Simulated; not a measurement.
**B: geometry relaxation**

- system: B (8 atoms in the cell)
- method: DFT PBEsol, scalar-relativistic, plane waves, PAW, no spin polarisation

The structure was built on a prototype by a generator; it need not be a known phase. It belongs to a series of runs on one base structure; here: beta-tungsten (A15) type (Pm-3n, No. 223). Figures and captions count atoms from 1; the log counts them from 0 in places.

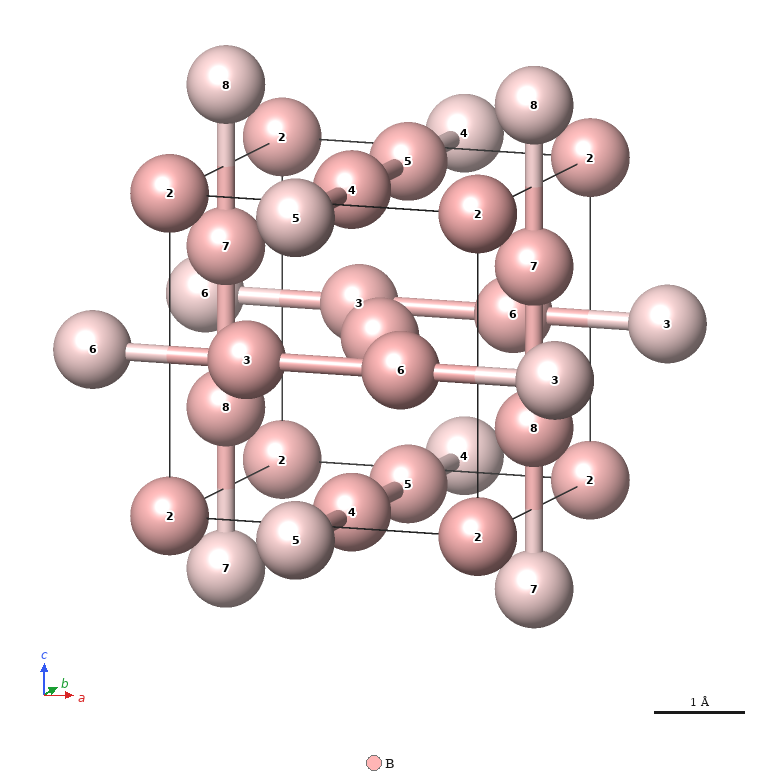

**Figure 1.** The input geometry (ball-and-stick view of the cell of the calculation, seen slightly off an axis; neighbours outside the cell are drawn fainter; atoms are numbered from 1 in the order of the input).

**Summary**

| quantity | value |
| --- | --- |
| outcome | converged |
| space group (tolerance 0.01 Å) | Pm-3n (223) |
| electrons treated | 24 |
| free energy | −1209.4988 eV |
| Fermi energy | 13.896 eV |
| gap on the k-point mesh | none (metallic) |
| pressure | −0.24 GPa |
| final volume | 48.86 Å³ |
| largest force (length of the vector) at the end | under 0.001 eV/Å |
| final cell | a = 3.656 Å, b = 3.656 Å, c = 3.656 Å, α = 90.00°, β = 90.00°, γ = 90.00° |
| hardware | 1 thread of an Arm (aarch64) CPU, shared host |
| wall time | 5 s |
| peak memory | 0.34 GiB |

**Input file**
```yaml
crystal:
  lattice:
    - [3.6557875427, 0.0, 0.0]
    - [0.0, 3.6557875427, 0.0]
    - [0.0, 0.0, 3.6557875427]
  atoms:
    - { symbol: B, position: [0.5, 0.5, 0.5] }
    - { symbol: B, position: [0.0, 0.0, 0.0] }
    - { symbol: B, position: [0.25, 0.0, 0.5] }
    - { symbol: B, position: [0.5, 0.25, 0.0] }
    - { symbol: B, position: [0.5, 0.75, 0.0] }
    - { symbol: B, position: [0.75, 0.0, 0.5] }
    - { symbol: B, position: [0.0, 0.5, 0.75] }
    - { symbol: B, position: [0.0, 0.5, 0.25] }
basis:
  ecutwfc: 420
kpoints:
  mp_grid: { grid: [6, 6, 6] }
hamiltonian:
  xc: pbesol
scf:
  occupations: { method: gaussian, width: 0.1 }
  lower_state_search: "off"
output:
  forces: true
  stress: true
  eigenvalues: true
relax:
  adjacent_minimum: "off"
  f_tol: 0.04
  max_steps: 70
  cell: { stress_tol: 0.4 }
```

**What the program printed**
```
Engine: dft, aarch64-unknown-linux-gnu
Pseudopotentials: kind: paw
Pseudopotential: B, paw, valence charge 3, recommended cutoff 420 eV (normal), B.paw
Functional definition: PBEsol
  exchange = pbesol_x
  correlation = pbesol_c
Crystal: 8 atoms, lattice volume = 48.859 Å³
Basis set: ecut = 420 eV, 949 PW (Γ), exchange–correlation on 50×50×50 points (8 copies of the dense FFT grid, shifted against one another)
Bands: 20, of which v1, the nominal top of the filled ones, is band 12 counted from 1 (11 counted from 0)
Symmetry: 48 space group operations
Space group: Pm-3n (ITA 223), of the structure as read, at distance tolerance 3.7e-5 Å
k-points: 20 of 216
Non-local potential: B, projectors of the file, l = 0: 2, l = 1: 2, l = 2: 1
PAW form: soft (Blöchl's): semilocal exchange-correlation on the pseudo side does not see the compensation charge
PAW frozen core: B, regenerated for the run's functional, and the local potential with it (the file was generated under x = pbe(κ = 0.804, μ = 0.2195149727645171), c = pbe(β = 0.06672455060314922))
PAW one-centre angular grid: B, 110 points (default); XC on 64 Gauss nodes
Initial density: superposition of atomic densities (neutral atoms: chi_scale 0, normalization atom), corrected by the library's trained network
Initial wavefunctions: pseudopotential atomic-orbital guess
Functional: x = pbesol(κ = 0.804, μ = 0.12345679012345678), c = pbesol(β = 0.046)
SCF iter   1: F=—  HF=-1209.506868 eV  |F-HF|=—  |Δ(HF+E_count)|=         —  Δρ=7.84e-3  dr2=2.79e-2  ethr=1.77e-3  ⟨swp⟩=4.3  Hψ=1799  notcnv=0  defer=1
preconditioner: auto → none  [metal: Δε(μ)=0.048 eV  Ē_g=11.613 eV  σ=0.100 eV  W_gap=0.26  n_scr=6 (ndim 8)  ℏωp=26.0 eV  f_vac=0.000  D(μ)=5.02/eV (n_scr^D=80)  sad-step TF]
SCF iter   2: F=—  HF=-1209.501856 eV  |F-HF|=—  |Δ(HF+E_count)|=   5.01e-3  Δρ=4.58e-3  dr2=9.68e-3  ethr=1.16e-4  ⟨swp⟩=1.0  Hψ=560  notcnv=0  defer=5
SCF iter   3: F=—  HF=-1209.498836 eV  |F-HF|=—  |Δ(HF+E_count)|=   3.02e-3  Δρ=1.17e-4  dr2=1.35e-6  ethr=4.03e-5  ⟨swp⟩=2.4  Hψ=564  notcnv=0  defer=5
SCF iter   4: F=—  HF=-1209.498838 eV  |F-HF|=—  |Δ(HF+E_count)|=   1.95e-6  Δρ=2.54e-5  dr2=3.48e-7  ethr=5.61e-9  ⟨swp⟩=2.0  Hψ=585  notcnv=0  defer=5
iter 5 did not close the SCF: its close was put off for the readings that it lacked (scf_convergence_deferred on its scf_iter line)
SCF iter   5: F=-1209.498837 eV  HF=-1209.498837 eV  |F-HF|=2.91e-9  |Δ(HF+E_count)|=   1.12e-7  Δρ=3.27e-6  dr2=4.72e-9  ethr=1.45e-9  ⟨swp⟩=2.0  Hψ=564  notcnv=0  defer=5
SCF iter   6: F=-1209.498837 eV  HF=-1209.498837 eV  |F-HF|=3.41e-12  |Δ(HF+E_count)|=  9.87e-10  Δρ=4.22e-7  dr2=2.31e-11  ethr=1.97e-11  ⟨swp⟩=5.2  Hψ=1619  notcnv=0
SCF 1 converged in 6 iterations: F = -1209.498837 eV  dr2 = 2.31e-11
  greatest PAW one-centre occupation: 0.518 electrons in one spin orbital (limit 2), on the B atom at site 7 (counted from 0), in its partial waves of l = 0
relax step   1: F+E_penalty+E_count = -1209.49883743 eV  Δ(F+E_penalty+E_count) = +0.000e0 eV  max|allowed force component| = 1.795e-16 eV/Å  Δτ_max = 0.0000 Å  P = -0.236 GPa  Ω = 48.859 Å³  (6 SCF iters, dr2 threshold 1.00e-7 eV, accepted)
Initial density: handed on by an earlier stage of this run
Initial wavefunctions: pseudopotential atomic-orbital guess (no wavefunctions were taken with the density)
iter 1 solved again at ethr=6.28e-9 eV; its pass at ethr=3.10e-3 eV (dr2=1.51e-6 eV) is discarded
SCF iter   1: F=—  HF=-1209.498838 eV  |F-HF|=—  |Δ(HF+E_count)|=         —  Δρ=4.22e-7  dr2=2.80e-11  ethr=6.28e-9  ⟨swp⟩=3.2  Hψ=2812  notcnv=0
eigensolver tolerance schedule: the retry pair's looser diagonalisation over-reported the residual by 53730.94 of it (diagonalisation noise at 0.12 of the residual, at the tolerance the schedule requests for it); recorded, not acted on — ethr = c·dr2/N_el stays at c = 1.0e-1
preconditioner: auto → none  [metal: Δε(μ)=0.042 eV  Ē_g=11.614 eV  σ=0.100 eV  W_gap=0.23  n_scr=6 (ndim 8)  ℏωp=26.0 eV  f_vac=0.000  D(μ)=5.11/eV (n_scr^D=80)]
iter 2 did not close the SCF: its close was put off for the readings that it lacked (scf_convergence_deferred on its scf_iter line)
SCF iter   2: F=-1209.498837 eV  HF=-1209.498837 eV  |F-HF|=2.50e-12  |Δ(HF+E_count)|=   9.42e-8  Δρ=2.15e-7  dr2=4.30e-12  ethr=1.00e-12  ⟨swp⟩=2.8  Hψ=656  notcnv=0
iter 3 did not close the SCF: its close was put off for the readings that it lacked (scf_convergence_deferred on its scf_iter line)
SCF iter   3: F=-1209.498837 eV  HF=-1209.498837 eV  |F-HF|=4.55e-13  |Δ(HF+E_count)|=  1.82e-12  Δρ=4.95e-8  dr2=3.72e-13  ethr=1.00e-12  ⟨swp⟩=1.0  Hψ=400  notcnv=0
iter 4 did not close the SCF: its close was put off for the readings that it lacked (scf_convergence_deferred on its scf_iter line)
SCF iter   4: F=-1209.498837 eV  HF=-1209.498837 eV  |F-HF|=2.27e-13  |Δ(HF+E_count)|=  4.55e-13  Δρ=4.42e-9  dr2=8.45e-15  ethr=1.00e-12  ⟨swp⟩=1.0  Hψ=400  notcnv=0
iter 5 did not close the SCF: its close was put off for the readings that it lacked (scf_convergence_deferred on its scf_iter line)
SCF iter   5: F=-1209.498837 eV  HF=-1209.498837 eV  |F-HF|=0.00e0  |Δ(HF+E_count)|=  2.27e-13  Δρ=1.07e-9  dr2=3.96e-16  ethr=1.00e-12  ⟨swp⟩=1.0  Hψ=400  notcnv=0
SCF iter   6: F=-1209.498837 eV  HF=-1209.498837 eV  |F-HF|=6.82e-13  |Δ(HF+E_count)|=  4.55e-13  Δρ=1.41e-10  dr2=8.95e-18  ethr=1.00e-12  ⟨swp⟩=1.6  Hψ=1069  notcnv=0
SCF 2 converged in 6 iterations: F = -1209.498837 eV  dr2 = 8.95e-18
relax step   2: F+E_penalty+E_count = -1209.49883743 eV  Δ(F+E_penalty+E_count) = -6.821e-12 eV  max|allowed force component| = 7.257e-17 eV/Å  Δτ_max = 0.0000 Å  P = -0.236 GPa  Ω = 48.859 Å³  stress off target by 2.36e-1 GPa  SCF on the basis re-selected at this cell (its energy is not comparable with the rows above)  (6 SCF iters)
```

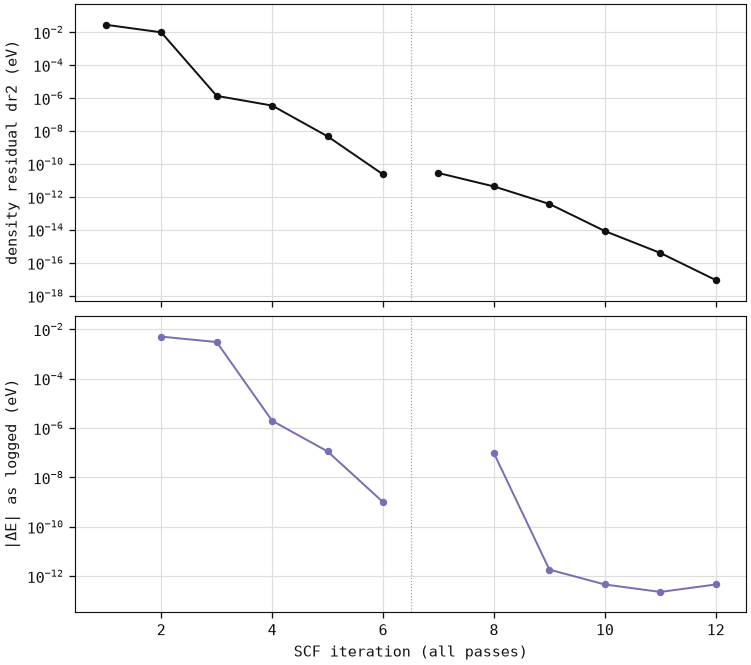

**Figure 2.** Convergence of the self-consistent field: density residual dr2 and size of the energy change against the SCF iteration. The dotted lines part the SCF passes of the relaxation: geometry steps, rejected trials and re-solves on a re-selected basis. The passes take 6 and 6 iterations.

```
basis re-selected at this cell: Δ(F+E_penalty+E_count) = -6.821e-12 eV, ΔP = -0.000 GPa vs the last step (what re-selecting the basis moved, of the pressure what is left beyond the Pulay correction that the steps carried, after the strain that the cell walked since its last selection, with what the two solves' SCF thresholds leave and, on support functions, any second-order correction that the steps lacked; it is no measure of the basis error at this ecutwfc). This SCF's stress stands 2.36e-1 GPa from its target on what of the cell is left free (relax.cell.stress_tol is 4.00e-1 GPa) and its largest allowed force component is 7.26e-17 eV/Å (relax.f_tol is 4.00e-2 eV/Å): within both
SCF converged after 6 iterations
Free energy (F): -1209.498837 eV
Harris-Foulkes:  -1209.498837 eV  (|F-HF|=6.82e-13)
Internal energy: -1209.473310 eV  (E = F + TS)
E sigma→0 (E₀):  -1209.486074 eV
Entropy (-TS):   -0.025527 eV (-3.191 meV/atom)
Fermi energy:    13.896025 eV
--- Per-component energies (eV) ---
  E_band       = 143.231395
  E_kinetic    = 382.628891
  E_local      = -12.324909  (includes V_loc(G=0)·N_el)
  E_nonlocal   = 93.856872
  E_hartree    = 3.105386
  E_xc         = -257.782978
  E_vxc        = -307.494358  (∫ρ·V_xc dr)
  E_paw        = -601.822142  (= ΣΔE_a)
  E_vpaw       = -19.645859  (= ΣTr[D̂ρ^β])
  E_aug_tail   = -0.000015  (compensation charges beyond the density's cutoff)
  E_ewald      = -817.252104
  E_core_change = 0.117687  (= ΣΔE_core)
  E_smearing   = -0.025527  (= −TS)
  E_closure    = 0.000000  (closes the sum)
  Σ components = -1209.498837   (vs F -1209.498837, Δ=0.00e0)
--- Forces (eV/Å), atoms counted from 1 ---
  atom   1  B      0.00000000    -0.00000000     0.00000000
  atom   2  B      0.00000000     0.00000000     0.00000000
  atom   3  B      0.00000000    -0.00000000     0.00000000
  atom   4  B     -0.00000000     0.00000000     0.00000000
  atom   5  B      0.00000000     0.00000000     0.00000000
  atom   6  B      0.00000000     0.00000000     0.00000000
  atom   7  B     -0.00000000     0.00000000    -0.00000000
  atom   8  B     -0.00000000     0.00000000    -0.00000000
  max |Σ_I F_I| component: 1.36e-16 eV/Å
--- Stress (GPa, compression-positive) ---
       -0.235772       0.000000       0.000000
        0.000000      -0.235772       0.000000
        0.000000       0.000000      -0.235772
  P = ⅓ Tr σ = -0.2358 GPa (-2.358 kbar)
--- Band table (eV; the first three rows and the last of 20) ---
  k-point 0: bands = ["-4.9034", "3.4807", "3.4807", "3.4807", "4.3294", "4.3294", "4.3943", "11.3578", "11.3578", "11.3578", "11.6660", "11.6660", "13.6734", "13.6734", "13.6734", "16.0911", "16.0911", "16.0911", "17.9450", "18.8666"]
  k-point 1: bands = ["-4.6536", "1.2607", "3.7337", "3.7337", "4.4919", "4.5181", "6.7328", "9.8266", "9.9373", "9.9373", "11.0562", "13.0663", "13.9455", "14.1972", "14.1972", "17.2114", "17.3627", "17.3627", "18.5223", "18.5229"]
  k-point 2: bands = ["-3.9051", "-0.9298", "4.4540", "4.4540", "4.8951", "4.8994", "7.9367", "7.9367", "8.0510", "8.4382", "11.7150", "14.0948", "14.6953", "14.6953", "14.7508", "17.4358", "17.7250", "18.0477", "18.0477", "19.7869"]
  k-point 19: bands = ["1.7561", "1.7561", "1.7561", "1.7561", "1.7561", "1.7561", "1.8632", "1.8632", "18.4678", "18.4678", "18.4678", "18.4678", "18.4678", "18.4678", "18.6990", "18.6990", "18.6990", "18.6990", "19.7024", "19.7024"]
--- Relaxed structure (1 steps of the walk, 1 accepted, 1 SCFs on fresh bases) ---
  F+E_penalty+E_count = -1209.49883743 eV   max|allowed force component| = 7.257e-17 eV/Å   (the final SCF, on the basis selected at the relaxed cell)
  cell:  # Å, volume = 48.8588 Å³
    - [3.6557875427, 0.0, 0.0]
    - [0.0, 3.6557875427, 0.0]
    - [0.0, 0.0, 3.6557875427]
  atoms:
    - { symbol: B, position: [0.5, 0.5, 0.5] }
    - { symbol: B, position: [0.0, 0.0, 0.0] }
    - { symbol: B, position: [0.25, 0.0, 0.5] }
    - { symbol: B, position: [0.5, 0.25, 0.0] }
    - { symbol: B, position: [0.5, 0.75, 0.0] }
    - { symbol: B, position: [0.75, 0.0, 0.5] }
    - { symbol: B, position: [0.0, 0.5, 0.75] }
    - { symbol: B, position: [0.0, 0.5, 0.25] }
```

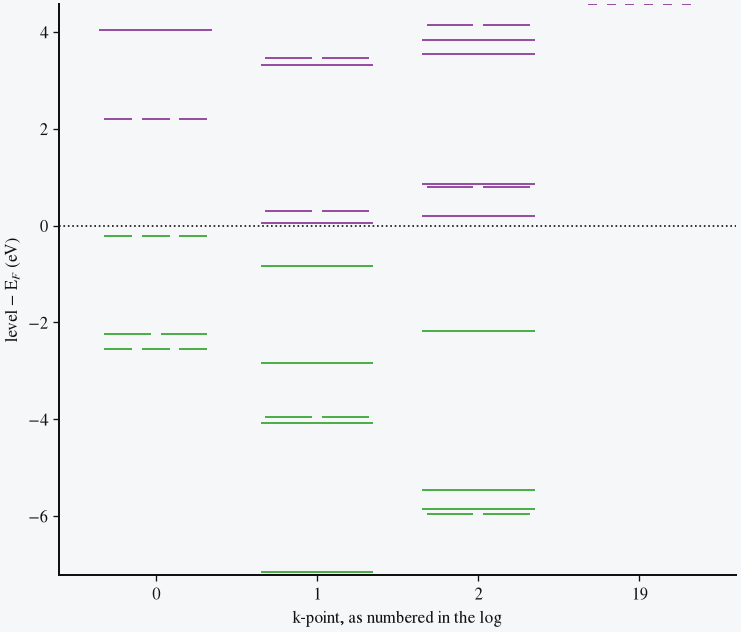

**Figure 3.** Kohn–Sham levels near the Fermi level (dotted) at the few k-points that the log prints; levels within 0.02 eV of each other stand side by side. The system is metallic on the full mesh.
